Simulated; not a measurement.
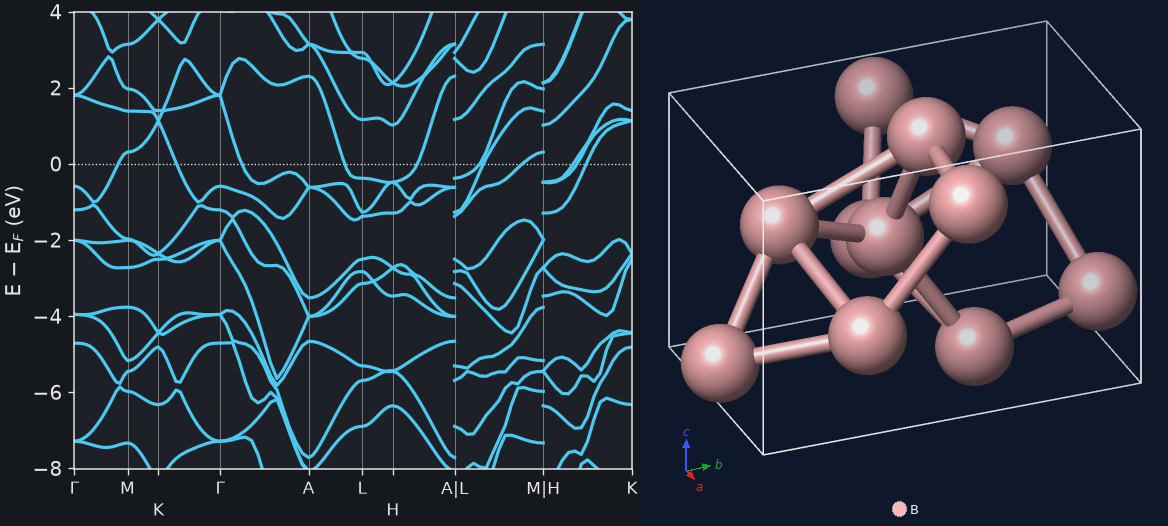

Band structure, beside the structure. Energies are counted from the Fermi level.

Structure: B, space group P3_221, 9 atoms in the cell.

DFT PBE, scalar-relativistic, plane waves, PAW, no spin polarisation, 12×12×14 k mesh, 420 eV cutoff.

Question: Does this material conduct, going by its bands?

Answer: A metal: 3 bands cross the Fermi level along this path.

Question: Which levels at K lie nearest to the Fermi level?

Answer: At K the nearest levels lie 2.36 eV below and 1.13 eV above the Fermi level.

Question: On which lines of the path do bands cross the Fermi level?

Answer: Bands cross the Fermi level on Γ–M, K–Γ, Γ–A, A–L, H–A, L–M and H–K, and not on M–K and L–H.

The structure is an invented one, so it need not be a known or stable phase.

Run time: the PBE single point behind this (9 atoms in its input) took 4.8 min on one thread of Arm Neoverse V2, with a peak memory of 0.86 GiB. The host was shared, and the program was a development build.
